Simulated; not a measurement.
# Cl2FH3Sn: the cost of one run

All numbers below are computed with an electronic-structure code (RHF/def2-SVP).

**1. The system as given**

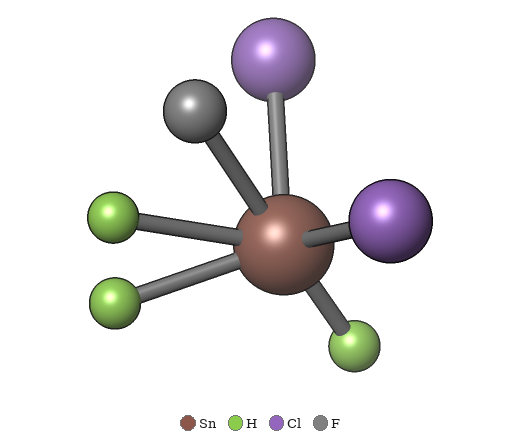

The starting structure, seen from a free direction (tin brown, hydrogen green, chlorine purple, fluorine grey).

Structure file:

```xyz
7

Sn    0.0000    0.0000    0.0000
H     0.0000    0.0000    2.0900
Cl    2.2726    0.0000   -0.8025
H    -0.8195    1.4198   -0.5794
Cl   -1.1351   -1.9666   -0.8025
F     1.1326   -1.7199    0.6842
H     0.5961   -0.9051    1.8933
```

**2. Pulling towards end A**

Springs on the bonds that form and break draw the guess towards this end; the thresholds are loose.

Contents of input.yaml:

```yaml
crystal:
  periodic: [false, false, false]
  atoms:
    - { symbol: Sn, position_ang: [0.0, 0.0, 0.0] }
    - { symbol: H, position_ang: [0.0, 0.0, 2.09] }
    - { symbol: Cl, position_ang: [2.2726, 0.0, -0.8025] }
    - { symbol: H, position_ang: [-0.8195, 1.4198, -0.5794] }
    - { symbol: Cl, position_ang: [-1.1351, -1.9666, -0.8025] }
    - { symbol: F, position_ang: [1.1326, -1.7199, 0.6842] }
    - { symbol: H, position_ang: [0.5961, -0.9051, 1.8933] }
basis:
  gaussian: { orbitals: def2-SVP }
hamiltonian:
  xc: hf
relax:
  f_tol: 0.15
  max_steps: 25
  restrain:
    - { distance: [0, 5], at: 3.07, k: 30.0 }
    - { distance: [6, 1], at: 1.86, k: 30.0 }
    - { distance: [0, 1], at: 1.74, k: 30.0 }
    - { distance: [6, 5], at: 0.92, k: 30.0 }
```

The run is started by

```
$ dft run input.yaml --threads 1 --pin off --max-ram 2048MiB --backend cpu --events-out ev --progress --plain --runs-dir out
```

What time and memory should one allow on 1 thread of Arm Neoverse V1, shared host?

About 25 s, with a peak of 0.19 GiB.
